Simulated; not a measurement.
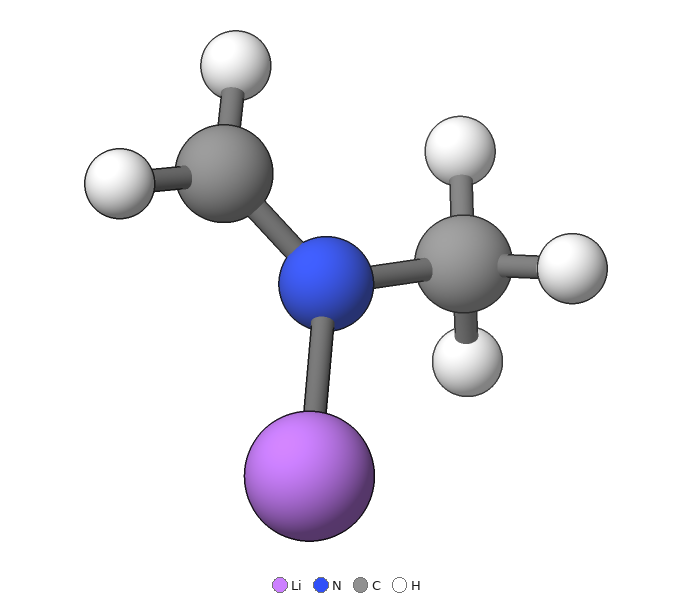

Charge +1, singlet. The geometry was computed by an optimisation with PBE0-D4/def2-TZVP. No frequency run is at hand to confirm it as a minimum. Level of theory: RKS r2SCAN-D4/def2-TZVPP.

What does the calculation give?

The species is C2H5LiN(+).
- dispersion correction: −2.5 kJ/mol

The r2SCAN-D4/def2-TZVPP run behind this (9 atoms in its input) needed 3.7 s on 2 threads of Arm Neoverse V1. The host was shared with other jobs. The program was a development build.
